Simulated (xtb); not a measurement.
**GFN2-xTB run of C3H7FGe (SMILES F[C@@H]1C[C@H]1[GeH3])**

What is the electronic atomisation energy of C3H7FGe at GFN2-xTB? 

Program for the calculation: xtb 6.7.1.

5 further runs of the same task are left out: 5 set aside as unsound or not needed.

## Step 1: The structure to begin with

C3H7FGe has 12 atoms, charge 0, and is taken as a singlet. As SMILES, `F[C@@H]1C[C@H]1[GeH3]`. Geometry: a GFN2-xTB relaxation, a rough one for these elements and not checked as a minimum.

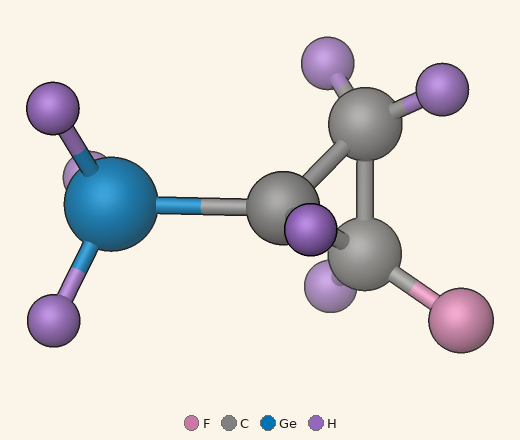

Viewed from a chosen angle; fluorine pink, carbon grey, germanium blue, hydrogen purple.

## Step 2: Energy and gradient at GFN2-xTB

Contents of input.xyz:

```xyz
12

F     -1.30912000    -2.21405000     0.03516000
C     -0.39041000    -1.26449000    -0.30551000
C      0.72970000    -1.01117000     0.63793000
C     -0.37272000     0.00715000     0.47748000
Ge    -0.02839000     1.69129000    -0.44389000
H     -0.23068000    -1.27468000    -1.37753000
H      0.75448000    -1.59312000     1.54675000
H      1.70296000    -0.79959000     0.21855000
H     -1.08548000     0.04355000     1.29241000
H      0.57823000     2.69042000     0.48532000
H      0.93377000     1.44978000    -1.56124000
H     -1.28232000     2.27489000    -1.00543000
```

Command:

```bash
$ xtb --grad --json -- input.xyz > input.out 2> xtb.err
```

Standard output:

```text
* xtb version 6.7.1
[...]
          :  # basis functions                  33          :
[...]
          :  # electrons                        30          :
[...]
          :  Hamiltonian                  GFN2-xTB          :
[...]
          :  net charge                          0          :
          :  unpaired electrons                  0          :
[...]
   *** convergence criteria satisfied after 12 iterations ***
[...]
         ::                     SUMMARY                     ::
         :::::::::::::::::::::::::::::::::::::::::::::::::::::
         :: total energy             -16.608830231607 Eh    ::
         :: gradient norm              0.000337417383 Eh/a0 ::
         :: HOMO-LUMO gap              7.630419159012 eV    ::
         ::.................................................::
         :: SCC energy               -16.767303199008 Eh    ::
         :: -> isotropic ES            0.012938753426 Eh    ::
         :: -> anisotropic ES          0.000682290971 Eh    ::
         :: -> anisotropic XC          0.001556066206 Eh    ::
         :: -> dispersion             -0.006372166860 Eh    ::
         :: repulsion energy           0.158472967402 Eh    ::
         :: add. restraining           0.000000000000 Eh    ::
         :: total charge              -0.000000000000 e     ::
         :::::::::::::::::::::::::::::::::::::::::::::::::::::
[...]
        15        2.0000           -0.4184543             -11.3867 (HOMO)
        16                         -0.1380415              -3.7563 (LUMO)
[...]
          | TOTAL ENERGY              -16.608830231607 Eh   |
          | GRADIENT NORM               0.000337417383 Eh/α |
          | HOMO-LUMO GAP               7.630419159012 eV   |
           -------------------------------------------------
[...]
```

Standard error:

```text
normal termination of xtb
```

Wall time 0.03 s (1 thread of Intel Xeon 6975P-C (Granite Rapids), shared host).

## Step 3: The C atom: a single-point energy at GFN2-xTB

Contents of struc.xyz:

```xyz
1

C      0.00000     0.00000     0.00000
```

Run the same way, it converges to -1.79330 Eh (log not shown).

## Step 4: The F atom: the energy at GFN2-xTB

Contents of struc.tmol:

```
$coord
      0.000000000000      0.000000000000      0.000000000000  f
$end
```

Run the same way, it converges to -4.61934 Eh (log not shown).

## Step 5: The Ge atom: a single-point energy at GFN2-xTB

Contents of start.xyz:

```xyz
1

Ge     0.00000     0.00000     0.00000
```

Command:

```bash
$ xtb --sp --json -u 2 -- start.xyz > start.out
```

Standard output:

```text
* xtb version 6.7.1
[...]
          :  # basis functions                  10          :
[...]
          :  # electrons                         4          :
[...]
          :  Hamiltonian                  GFN2-xTB          :
[...]
          :  net charge                          0          :
          :  unpaired electrons                  2          :
[...]
   *** convergence criteria satisfied after 42 iterations ***
[...]
         ::                     SUMMARY                     ::
         :::::::::::::::::::::::::::::::::::::::::::::::::::::
         :: total energy              -1.808089637246 Eh    ::
         :: gradient norm              0.000000000000 Eh/a0 ::
         :: HOMO-LUMO gap              0.000000000000 eV    ::
         ::.................................................::
         :: SCC energy                -1.808089637246 Eh    ::
         :: -> isotropic ES            0.000134947917 Eh    ::
         :: -> anisotropic ES          0.000000000000 Eh    ::
         :: -> anisotropic XC          0.000000000000 Eh    ::
         :: -> dispersion              0.000000000000 Eh    ::
         :: repulsion energy           0.000000000000 Eh    ::
         :: add. restraining           0.000000000000 Eh    ::
         :: total charge               0.000000000000 e     ::
         :::::::::::::::::::::::::::::::::::::::::::::::::::::
[...]
         3        0.6667           -0.2244476              -6.1075 (HOMO)
         4        0.6667           -0.2244476              -6.1075 (LUMO)
[...]
          | TOTAL ENERGY               -1.808089637246 Eh   |
          | GRADIENT NORM               0.000000000000 Eh/α |
          | HOMO-LUMO GAP               0.000000000000 eV   |
           -------------------------------------------------
[...]
```

Standard error:

```text
normal termination of xtb
```

It took 0.026 s on 1 thread of Intel Xeon 6975P-C (Granite Rapids), shared host.

## Step 6: The H atom: the energy at GFN2-xTB

Contents of xcontrol:

```
$chrg 0
$spin 1
$end
```

Contents of geom.xyz:

```xyz
1
H
H      0.00000     0.00000     0.00000
```

Run the same way, it converges to -0.39348 Eh (log not shown).

## Step 7: Results

Level: GFN2-xTB.

| quantity | value |
| --- | --- |
| molecule: total energy | -16.60883 Eh |
| molecule: dipole moment | 1.71 D |
| molecule: HOMO energy | -11.39 eV |
| molecule: LUMO energy | -3.76 eV |
| molecule: HOMO–LUMO gap | 7.63 eV |
| molecule: dispersion energy | -16.73 kJ/mol |
| molecule: largest force on an atom | 0.008 eV/Å |
| molecule: mean polarisability (D4 model) | 65.0 bohr³ |
| C atom: total energy | -1.79330 Eh |
| C atom: dipole moment | 0.00 D |
| C atom: HOMO energy (partly filled) | -12.88 eV |
| C atom: LUMO energy | -12.88 eV |
| C atom: mean polarisability (D4 model) | 12.3 bohr³ |
| F atom: total energy | -4.61934 Eh |
| F atom: dipole moment | 0.00 D |
| F atom: HOMO energy (partly filled) | -15.75 eV |
| F atom: mean polarisability (D4 model) | 3.6 bohr³ |
| Ge atom: total energy | -1.80809 Eh |
| Ge atom: dipole moment | 0.00 D |
| Ge atom: HOMO energy (partly filled) | -6.11 eV |
| Ge atom: LUMO energy | -6.11 eV |
| Ge atom: mean polarisability (D4 model) | 41.6 bohr³ |
| H atom: total energy | -0.39348 Eh |
| H atom: dipole moment | 0.00 D |
| H atom: HOMO energy (partly filled) | -10.71 eV |
| H atom: mean polarisability (D4 model) | 5.0 bohr³ |
| electronic atomisation energy | 55.705 eV |

What this shows: The method runs without spin polarisation, so open shells lack the exchange term that lowers high spin: such energies come out too high. Taking the molecule apart into free atoms costs 55.71 eV (1285 kcal/mol), before zero-point energy and without spin-orbit coupling. Tight-binding and semi-empirical models aren't fitted to free atoms, so this value can be far from the true one.
